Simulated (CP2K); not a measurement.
**CH4O (methanol): GFN2-xTB**

What is the energy change on altering one bond length of CH4O (methanol) at GFN2-xTB? 

Program for the calculation: CP2K 2026.2.

1 further run of the same task is left out (it didn't finish).

**1. The system as given**

CH4O: 6 atoms, total charge 0, spin state singlet. SMILES: `CO`. Geometry: relaxed at PBE0-D4/def2-TZVP.

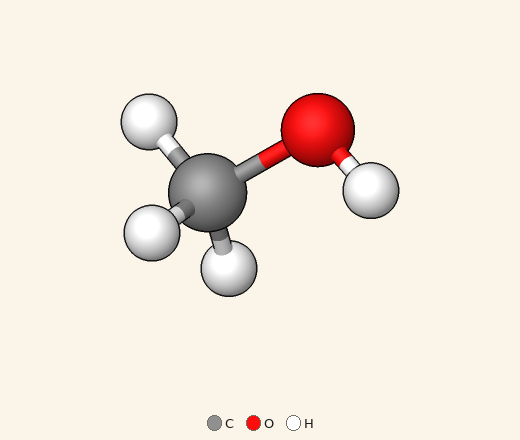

The structure, seen from a chosen angle (carbon grey, oxygen red, hydrogen white).

**2. A single-point energy at GFN2-xTB**

The input, job.inp:

```
&global
  project job
  run_type ENERGY
  print_level MEDIUM
&end global

&force_eval
  method QUICKSTEP
  &dft
    &qs
      method XTB
      eps_default 1.0E-10
      &xtb
        gfn_type TBLITE
        &tblite
          method GFN2
        &end tblite
        check_atomic_charges F
      &end xtb
    &end qs
    &poisson
      periodic NONE
      poisson_solver ANALYTIC
    &end poisson
    &scf
      scf_guess ATOMIC
      eps_scf 1.0E-07
      max_scf 150
      added_mos 8
      &diagonalization
        algorithm STANDARD
      &end diagonalization
      &mixing
        method DIRECT_P_MIXING
        alpha 0.4
      &end mixing
      &smear ON
        method FERMI_DIRAC
        electronic_temperature [K] 300
      &end smear
    &end scf
    &print
      &moments
        periodic F
        reference COM
        max_moment 1
      &end moments
      &mo ON
        energies T
        occupation_numbers T
        ndigits 6
        &each
          qs_scf 0
        &end each
        add_last NUMERIC
      &end mo
      &hirshfeld OFF
      &end hirshfeld
    &end print
  &end dft
  &subsys
    &cell
      abc 17.7 18 18.2
      periodic NONE
    &end cell
    &coord
      C     -0.088400    -0.207400    -0.275700
      O     -0.165000     0.316500     1.030100
      H     -0.864700    -0.968400    -0.360900
      H      0.878800    -0.683600    -0.479200
      H     -0.272700     0.554400    -1.043400
      H      0.512100     0.988500     1.129100
    &end coord
    &topology
      &center_coordinates
      &end center_coordinates
    &end topology
  &end subsys
&end force_eval
```

The run is started by

```sh
$ OMP_NUM_THREADS=1 cp2k.psmp -i job.inp -o job.out
```

Standard output:

```text
CP2K| version string:                                       CP2K version 2026.2
[...]
 GLOBAL| Method name                                                        CP2K
[...]
 GLOBAL| Run type                                                         ENERGY
[...]
                             - Atoms:                                          6
[...]
                             - Spherical basis functions:                     12
[...]
 Number of electrons:                                                         14
[...]
  *** SCF run converged in    12 steps ***
[...]
  Fermi energy:                                                 0.03233772548647
[...]
 TB_DIPOLE| Moment [Debye]          0.87515371       0.38801798      -0.92627021
 TB_DIPOLE| Derivative [a.u.]       0.00000000       0.00000000       0.00000000
[...]
 ENERGY| Total FORCE_EVAL ( QS ) energy [hartree]             -8.226024865328339
[...]
```

Wall time 0.3 s (1 thread of Arm Neoverse V1, shared host).

**3. The distorted shape, same level**

The input, mol.inp:

```
&FORCE_EVAL
 METHOD QS
 &DFT
  CHARGE 0
  MULTIPLICITY 1
  &QS
   METHOD XTB
   EPS_DEFAULT 1.0E-10
   &XTB
    GFN_TYPE TBLITE
    &TBLITE
     METHOD GFN2
    &END TBLITE
    CHECK_ATOMIC_CHARGES F
   &END XTB
  &END QS
  &POISSON
   PERIODIC NONE
   POISSON_SOLVER ANALYTIC
  &END POISSON
  &SCF
   SCF_GUESS ATOMIC
   EPS_SCF 1.0E-07
   MAX_SCF 150
   ADDED_MOS 8
   &DIAGONALIZATION
    ALGORITHM STANDARD
   &END DIAGONALIZATION
   &MIXING
    METHOD DIRECT_P_MIXING
    ALPHA 0.4
   &END MIXING
   &SMEAR ON
    METHOD FERMI_DIRAC
    ELECTRONIC_TEMPERATURE [K] 300
   &END SMEAR
  &END SCF
  &PRINT
   &MOMENTS
    PERIODIC F
    REFERENCE COM
    MAX_MOMENT 1
   &END MOMENTS
   &MO ON
    ENERGIES T
    OCCUPATION_NUMBERS T
    NDIGITS 6
    &EACH
     QS_SCF 0
    &END EACH
    ADD_LAST NUMERIC
   &END MO
   &HIRSHFELD OFF
   &END HIRSHFELD
  &END PRINT
 &END DFT
 &SUBSYS
  &CELL
   ABC [angstrom] 17.7 18.2 18.2
   PERIODIC NONE
  &END CELL
  &COORD
   C     -0.291520    -0.408990    -0.305399
   O     -0.368120     0.114910     1.000401
   H     -1.067820    -1.169990    -0.390599
   H      0.675680    -0.885190    -0.508899
   H     -0.475820     0.352810    -1.073099
   H      0.512100     0.988500     1.129100
  &END COORD
  &TOPOLOGY
   &CENTER_COORDINATES
   &END CENTER_COORDINATES
  &END TOPOLOGY
 &END SUBSYS
&END FORCE_EVAL

&GLOBAL
 PROJECT_NAME mol
 RUN_TYPE ENERGY
 PRINT_LEVEL MEDIUM
&END GLOBAL
```

The run is started by

```sh
$ OMP_NUM_THREADS=1 cp2k.psmp -i mol.inp > mol.out 2>&1
```

Standard output:

```text
CP2K| version string:                                       CP2K version 2026.2
[...]
 GLOBAL| Method name                                                        CP2K
[...]
 GLOBAL| Run type                                                         ENERGY
[...]
                             - Atoms:                                          6
[...]
                             - Spherical basis functions:                     12
[...]
 Number of electrons:                                                         14
[...]
  *** SCF run converged in    13 steps ***
[...]
  Fermi energy:                                                -0.20102444231165
[...]
 TB_DIPOLE| Moment [Debye]          1.01846644       0.52809655      -0.90964304
 TB_DIPOLE| Derivative [a.u.]       0.00000000       0.00000000       0.00000000
[...]
 ENERGY| Total FORCE_EVAL ( QS ) energy [hartree]             -8.191690823914486
[...]
```

Run time: 0.3 s. Hardware: 1 thread of Arm Neoverse V1, shared host.

**4. Summary of results**

Level: GFN2-xTB.

| quantity | value |
| --- | --- |
| first shape: total energy | -8.22602 Eh |
| first shape: dipole moment (from atomic charges alone) | 1.33 D |
| first shape: HOMO energy | -11.33 eV |
| first shape: LUMO energy | 1.79 eV |
| first shape: HOMO–LUMO gap | 13.13 eV |
| first shape: dispersion energy | -3.02 kJ/mol |
| distorted shape: total energy | -8.19169 Eh |
| distorted shape: dipole moment (from atomic charges alone) | 1.46 D |
| distorted shape: HOMO energy | -11.20 eV |
| distorted shape: LUMO energy | -4.56 eV |
| distorted shape: HOMO–LUMO gap | 6.64 eV |
| distorted shape: dispersion energy | -3.18 kJ/mol |
| energy change with the O2–H6 bond stretched from 0.959 to 1.247 Å | 0.934 eV |

With the O2–H6 bond stretched from 0.959 to 1.247 Å the energy rises by 0.93 eV (90.1 kJ/mol). The first shape isn't relaxed at this level, so the change isn't measured from a minimum. The dipole (first shape) comes from point charges on the atoms alone, without atomic dipoles, so it is partial. The dipole (distorted shape) comes from point charges on the atoms alone, without atomic dipoles, so it is partial.
